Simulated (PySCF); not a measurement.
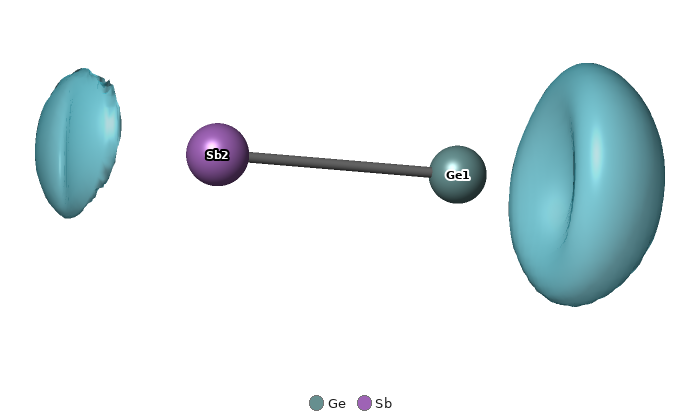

GeSb (doublet). Isosurface of the ELF at 0.85 (cyan), seen from one side. Only the valence region is drawn (cores and ρ < 0.01 e/Å³ removed).

Core potentials replace the inner electrons of Sb.

Level of theory: PySCF 2.14.0, PBE0/cc-pVDZ(-PP), non-relativistic Hamiltonian with scalar-relativistic core potentials where named, at a bond length of 2.459 Å.

**Describe the localisation domains.**

At this value the surface marks out one lobe on Ge, pointing away from the bonds (non-bonding electrons) and one lobe on Sb, pointing away from the bonds (non-bonding electrons).

Values along some short contacts:
Ge–Sb (2.46 Å): the ELF is about 0.65 at the midpoint.
